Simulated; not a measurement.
Run report: CH7GaO, nudged elastic band

- system: CH7GaO
- method: RKS B3LYP-D4/def2-SVP

One setting was made poor on purpose. It belongs to a series of runs on one base structure; here: band between the two ends. Figures and captions count atoms from 1; the log counts them from 0 in places.

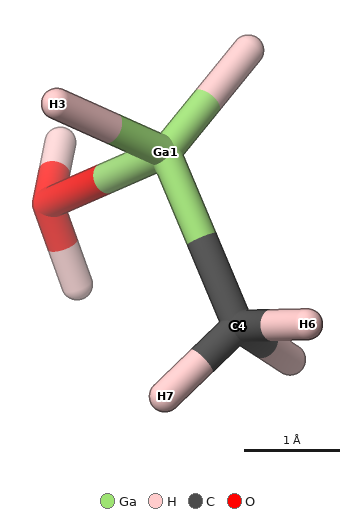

**Figure 1.** The input geometry (stick view, seen at a tilt; atoms are numbered from 1 in the order of the input). Sticks mark near contacts. Bond lengths as drawn: C–Ga 2.00 Å, C–H 1.10 Å, Ga–H 1.58 to 1.59 Å, Ga–O 2.22 Å and H–O 0.97 Å.

### Key numbers

```tsv
quantity	value
outcome	converged
highest image above the start	0.094 eV
highest image above the end	0.052 eV
hardware	2 threads of Arm Neoverse V1, 24 GiB of memory available, shared host
wall time	88 s (CPU time 2.8 min)
peak memory	0.2 GiB
```

### Notes

A deliberately poor setting: few images. Whether the highest image is a saddle point, and of what order, was not checked.

### Input file
```yaml
crystal:
  periodic: [false, false, false]
  atoms:
    - { symbol: Ga, position_ang: [-0.041402, 0.16512, 0.166567] }
    - { symbol: H, position_ang: [-0.209359, 0.517203, 1.707638] }
    - { symbol: H, position_ang: [1.343385, 0.463316, -0.529886] }
    - { symbol: C, position_ang: [-1.693474, 0.001585, -0.943025] }
    - { symbol: H, position_ang: [-2.514883, -0.500575, -0.40355] }
    - { symbol: H, position_ang: [-2.058988, 1.007299, -1.212265] }
    - { symbol: H, position_ang: [-1.509774, -0.537307, -1.887316] }
    - { symbol: O, position_ang: [0.192835, -2.012695, 0.507996] }
    - { symbol: H, position_ang: [-0.636613, -2.460049, 0.281828] }
    - { symbol: H, position_ang: [0.338972, -2.191697, 1.448913] }
basis:
  gaussian: { orbitals: def2-SVP }
hamiltonian:
  xc: b3lyp
  dispersion: d4
neb:
  order_check: false
  images: 2
  f_tol: 0.03
  max_iterations: 60
  climbing: false
  final_atoms:
    - { symbol: Ga, position_ang: [-0.24482313, -0.0704173, -0.66990427] }
    - { symbol: H, position_ang: [1.23398005, -1.87167906, 3.47688463] }
    - { symbol: H, position_ang: [1.08341597, 0.71740362, -0.91575732] }
    - { symbol: C, position_ang: [-1.95990269, 0.04947266, -1.64252723] }
    - { symbol: H, position_ang: [-2.69672893, -0.681422, -1.27647125] }
    - { symbol: H, position_ang: [-2.38340498, 1.06145975, -1.52794945] }
    - { symbol: H, position_ang: [-1.79914231, -0.11941664, -2.72009232] }
    - { symbol: O, position_ang: [-0.10109888, -1.21548593, 0.71775746] }
    - { symbol: H, position_ang: [-0.89238852, -1.735655, 0.90978864] }
    - { symbol: H, position_ang: [0.97079242, -1.68206011, 2.78517111] }
  initial_path:
    images:
      - { positions_ang: [[-0.041402, 0.16512, 0.166567], [-0.209359, 0.517203, 1.707638], [1.343385, 0.463316, -0.529886], [-1.693474, 0.001585, -0.943025], [-2.514883, -0.500575, -0.40355], [-2.058988, 1.007299, -1.212265], [-1.509774, -0.537307, -1.887316], [0.192835, -2.012695, 0.507996], [-0.636613, -2.460049, 0.281828], [0.338972, -2.191697, 1.448913]] }
      - { positions_ang: [[-0.00941901, 0.04979096, 0.05437684], [-0.06538318, 0.17114741, 1.84806094], [1.35850334, 0.13674119, -0.70108641], [-1.70317272, 0.00685864, -0.97550732], [-2.3577482, -0.77588193, -0.64095438], [-2.22071443, 0.93395952, -0.86349383], [-1.50709041, -0.14278122, -2.01723708], [0.11116812, -1.99637077, 0.6116423], [-0.53427902, -2.53212743, 0.1267307], [0.13883451, -1.39913638, 1.69436824]] }
      - { positions_ang: [[-0.07722605, -0.02872147, -0.22444692], [0.41572984, -0.62514661, 2.43780981], [1.271847, 0.22143706, -0.82971018], [-1.79198228, 0.0228212, -1.20867473], [-2.41836351, -0.83616426, -0.93192813], [-2.32885342, 0.95201311, -0.96872198], [-1.60354652, -0.00348444, -2.29482918], [0.01319016, -1.73063441, 0.68156278], [-0.61953753, -2.29066276, 0.33605092], [0.34944131, -1.22925741, 2.13978762]] }
      - { positions_ang: [[-0.24482313, -0.0704173, -0.66990427], [1.23398005, -1.87167906, 3.47688463], [1.08341597, 0.71740362, -0.91575732], [-1.95990269, 0.04947266, -1.64252723], [-2.69672893, -0.681422, -1.27647125], [-2.38340498, 1.06145975, -1.52794945], [-1.79914231, -0.11941664, -2.72009232], [-0.10109888, -1.21548593, 0.71775746], [-0.89238852, -1.735655, 0.90978864], [0.97079242, -1.68206011, 2.78517111]] }
```

Launch command:
```bash
dft run input.yaml --threads 2 --pin off --max-ram 3072MiB --backend cpu --events-out ev --progress --plain --runs-dir out
```

### What the program printed
```
Engine: dft, aarch64-unknown-linux-gnu
Functional definition: B3LYP
  parameter a0 = 0.2
  parameter ax = 0.72
  parameter ac = 0.81
  exchange = (1 - a0 - ax)*slater_x + ax*b88_x + a0*exact_x
  correlation = (1 - ac)*vwn_rpa_c + ac*lyp_c
1025 factors; integrals over basis functions are off by at most 5.3e-4 eV
mean field evaluation 1: about -55559.7496 eV, gradient 6.6e1 eV
mean field evaluation 2: about -55551.2816 eV, gradient 9.0e1 eV
mean field evaluation 4: about -55568.5509 eV, gradient 3.8e0 eV
mean field evaluation 8: about -55568.5843 eV, gradient 2.5e-2 eV
mean field -55568.58434013 eV, -2042.1078087606 hartree, gradient 3.1e-5 eV, S^2 0.000000; 0 other end points of the search recorded, 0 dependent functions left out
the calculation of the forces begins
reference -55568.58458181 eV, -2042.1078176422 hartree; 26, 26 occupied and 69, 69 virtual orbitals, 1025 factors
1020 factors; integrals over basis functions are off by at most 5.6e-4 eV
mean field evaluation 16: about -55523.7788 eV, gradient 1.4e2 eV
mean field -55568.57423889 eV, -2042.1074375468 hartree, gradient 3.7e-5 eV, S^2 0.000000; 0 other end points of the search recorded, 0 dependent functions left out
[... from here on the field's lines of each further geometry are left out, up to the last ...]
NEB iter   1: max|band force component| = 6.153e0 eV/Å  barrier→ = 1.7562 eV  barrier← = 1.7144 eV  Δτ_max = 0.2000 Å  (101 SCF iters)
NEB iter   2: max|band force component| = 3.757e0 eV/Å  barrier→ = 1.2090 eV  barrier← = 1.1671 eV  Δτ_max = 0.2000 Å  (58 SCF iters)
NEB iter   3: max|band force component| = 2.260e0 eV/Å  barrier→ = 0.9021 eV  barrier← = 0.8603 eV  Δτ_max = 0.2000 Å  (57 SCF iters)
NEB iter   4: max|band force component| = 1.072e0 eV/Å  barrier→ = 0.9462 eV  barrier← = 0.9043 eV  Δτ_max = 0.2000 Å  (55 SCF iters)
NEB iter   5: max|band force component| = 2.014e0 eV/Å  barrier→ = 0.8214 eV  barrier← = 0.7796 eV  Δτ_max = 0.0999 Å  (54 SCF iters)
NEB iter   6: max|band force component| = 6.377e-1 eV/Å  barrier→ = 0.6459 eV  barrier← = 0.6040 eV  Δτ_max = 0.1993 Å  (52 SCF iters)
NEB iter   7: max|band force component| = 7.088e-1 eV/Å  barrier→ = 0.3593 eV  barrier← = 0.3174 eV  Δτ_max = 0.0976 Å  (54 SCF iters)
NEB iter   8: max|band force component| = 2.466e-1 eV/Å  barrier→ = 0.2601 eV  barrier← = 0.2183 eV  Δτ_max = 0.1548 Å  (48 SCF iters)
NEB iter   9: max|band force component| = 5.523e-1 eV/Å  barrier→ = 0.1662 eV  barrier← = 0.1244 eV  Δτ_max = 0.0649 Å  (51 SCF iters)
NEB iter  10: max|band force component| = 3.967e-1 eV/Å  barrier→ = 0.1302 eV  barrier← = 0.0884 eV  Δτ_max = 0.0476 Å  (47 SCF iters)
NEB iter  11: max|band force component| = 1.093e-1 eV/Å  barrier→ = 0.1280 eV  barrier← = 0.0862 eV  Δτ_max = 0.0785 Å  (48 SCF iters)
NEB iter  12: max|band force component| = 7.926e-2 eV/Å  barrier→ = 0.1111 eV  barrier← = 0.0693 eV  Δτ_max = 0.0703 Å  (48 SCF iters)
NEB iter  13: max|band force component| = 7.022e-2 eV/Å  barrier→ = 0.1075 eV  barrier← = 0.0657 eV  Δτ_max = 0.0784 Å  (47 SCF iters)
NEB iter  14: max|band force component| = 4.901e-2 eV/Å  barrier→ = 0.0993 eV  barrier← = 0.0574 eV  Δτ_max = 0.0784 Å  (48 SCF iters)
NEB iter  15: max|band force component| = 4.114e-2 eV/Å  barrier→ = 0.0991 eV  barrier← = 0.0573 eV  Δτ_max = 0.0713 Å  (48 SCF iters)
NEB iter  16: max|band force component| = 4.384e-2 eV/Å  barrier→ = 0.0961 eV  barrier← = 0.0543 eV  Δτ_max = 0.0357 Å  (48 SCF iters)
NEB iter  17: max|band force component| = 3.867e-2 eV/Å  barrier→ = 0.0948 eV  barrier← = 0.0530 eV  Δτ_max = 0.0357 Å  (49 SCF iters)
the calculation of the forces begins
reference -55568.55258920 eV, -2042.1066419352 hartree; 26, 26 occupied and 69, 69 virtual orbitals, 1022 factors
1025 factors; integrals over basis functions are off by at most 8.6e-4 eV
mean field evaluation 288: about -55568.4958 eV, gradient 2.1e-5 eV
mean field -55568.49576527 eV, -2042.1045536945 hartree, gradient 1.5e-5 eV, S^2 0.000000; 1 other end points of the search recorded, 0 dependent functions left out
the calculation of the forces begins
reference -55568.49600672 eV, -2042.1045625675 hartree; 26, 26 occupied and 69, 69 virtual orbitals, 1025 factors
NEB iter  18: max|band force component| = 1.863e-2 eV/Å  barrier→ = 0.0937 eV  barrier← = 0.0519 eV  Δτ_max = 0.0000 Å  (96 SCF iters)
```

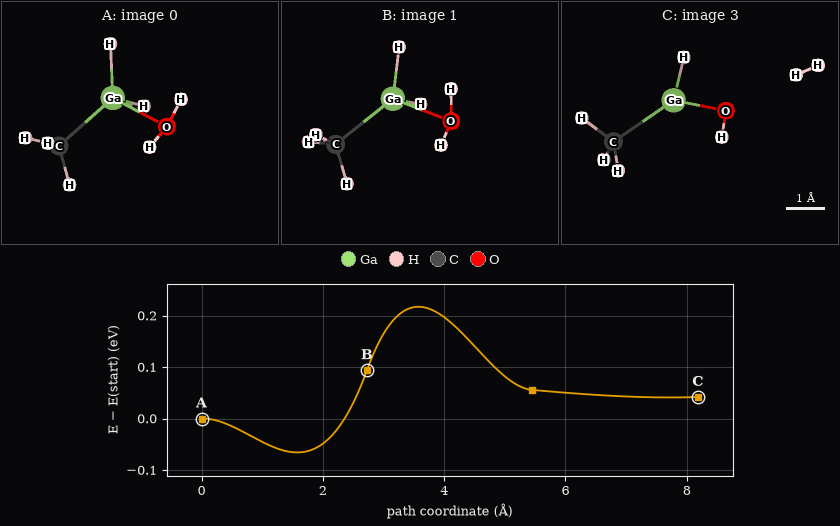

**Figure 2.** Images of the last band (counted from 0; ball-and-stick, seen at a tilt) above the energy along the path; the line is a cubic interpolation that uses the forces. The highest image is number 1, 0.094 eV above the start and 0.052 eV above the end; the end lies 0.042 eV above the start. The path is 8.18 Å long. The band converged in 18 iterations.

```
Total energy: -55568.73400929 eV, -2042.1133090006 hartree
Atom 0 at     0.067810    -0.048490    -0.095581 Å, force     0.014573     0.105169     0.143028 eV/Å
Atom 1 at     0.188438     0.445790     1.448835 Å, force    -0.043704     0.208368    -0.351044 eV/Å
Atom 2 at     1.387084    -0.140976    -0.961003 Å, force    -0.002260    -0.011600     0.066216 eV/Å
Atom 3 at    -1.685926     0.049629    -1.064347 Å, force     0.029923    -0.002672     0.079164 eV/Å
Atom 4 at    -1.898703    -0.867271    -1.645513 Å, force     0.063628     0.043013     0.082172 eV/Å
Atom 5 at    -2.532400     0.237428    -0.383674 Å, force    -0.010433    -0.021055    -0.034654 eV/Å
Atom 6 at    -1.653382     0.879317    -1.795883 Å, force     0.030517    -0.062570     0.102905 eV/Å
Atom 7 at     0.044775    -2.012903     0.927096 Å, force    -0.011350    -0.031983     0.065594 eV/Å
Atom 8 at    -0.798444    -2.488008     0.896215 Å, force    -0.033787    -0.033038     0.011600 eV/Å
Atom 9 at     0.091446    -1.602315     1.810756 Å, force    -0.037106    -0.193633    -0.164981 eV/Å
Dipole moment:    -0.383322    -0.493191     0.371415 e Å
this run last wrote the band of iteration 18 to [file]
```

### The last band as extended XYZ (Å, eV, eV/Å)
```
10
Properties=species:S:1:pos:R:3:forces:R:3 image=0 energy=-55568.82750
Ga   -0.0414    0.1651    0.1666    0.0033  -0.0044  -0.0119
H    -0.2094    0.5172    1.7076   -0.0016   0.0013   0.0096
H     1.3434    0.4633   -0.5299    0.0008   0.0021   0.0000
C    -1.6935    0.0016   -0.9430   -0.0019   0.0021   0.0060
H    -2.5149   -0.5006   -0.4036   -0.0023   0.0017  -0.0011
H    -2.0590    1.0073   -1.2123   -0.0017   0.0016  -0.0029
H    -1.5098   -0.5373   -1.8873    0.0030  -0.0030   0.0009
O     0.1928   -2.0127    0.5080   -0.0032  -0.0036   0.0017
H    -0.6366   -2.4600    0.2818    0.0020   0.0005  -0.0027
H     0.3390   -2.1917    1.4489    0.0017   0.0018   0.0004
10
Properties=species:S:1:pos:R:3:forces:R:3 image=1 energy=-55568.73377
Ga    0.0678   -0.0485   -0.0956    0.0146   0.1052   0.1430
H     0.1884    0.4458    1.4488   -0.0437   0.2084  -0.3510
H     1.3871   -0.1410   -0.9610   -0.0023  -0.0116   0.0662
C    -1.6859    0.0496   -1.0643    0.0299  -0.0027   0.0792
H    -1.8987   -0.8673   -1.6455    0.0636   0.0430   0.0822
H    -2.5324    0.2374   -0.3837   -0.0104  -0.0211  -0.0347
H    -1.6534    0.8793   -1.7959    0.0305  -0.0626   0.1029
O     0.0448   -2.0129    0.9271   -0.0114  -0.0320   0.0656
H    -0.7984   -2.4880    0.8962   -0.0338  -0.0330   0.0116
H     0.0914   -1.6023    1.8108   -0.0371  -0.1936  -0.1650
10
Properties=species:S:1:pos:R:3:forces:R:3 image=2 energy=-55568.77203
Ga   -0.0228   -0.5111   -0.7971   -0.0144   0.0081   0.0126
H     0.3988   -0.5257    3.1886   -0.0013  -0.0085   0.0100
H     1.3699    0.0784   -1.1927    0.0029   0.0001  -0.0140
C    -1.8402    0.0515   -1.3277    0.0069  -0.0145  -0.0203
H    -2.5025   -0.8184   -1.4598   -0.0081   0.0018   0.0006
H    -2.2719    0.6857   -0.5354    0.0013   0.0085   0.0082
H    -1.8273    0.6347   -2.2609    0.0008  -0.0025   0.0027
O     0.1577   -1.8936    0.3499    0.0192  -0.0095   0.0049
H    -0.6595   -2.3232    0.6334   -0.0096   0.0083  -0.0137
H     0.4085   -0.9262    2.5388    0.0022   0.0083   0.0090
10
Properties=species:S:1:pos:R:3:forces:R:3 image=3 energy=-55568.78567
Ga   -0.2448   -0.0704   -0.6699   -0.0058  -0.0068   0.0179
H     1.2340   -1.8717    3.4769   -0.0035   0.0018  -0.0100
H     1.0834    0.7174   -0.9158    0.0005  -0.0011  -0.0015
C    -1.9599    0.0495   -1.6425    0.0013   0.0071  -0.0125
H    -2.6967   -0.6814   -1.2765    0.0014   0.0013  -0.0004
H    -2.3834    1.0615   -1.5279    0.0070  -0.0129  -0.0008
H    -1.7991   -0.1194   -2.7201   -0.0034   0.0016   0.0136
O    -0.1011   -1.2155    0.7178   -0.0066   0.0080  -0.0172
H    -0.8924   -1.7357    0.9098    0.0047   0.0037  -0.0002
H     0.9708   -1.6821    2.7852    0.0044  -0.0027   0.0112
```
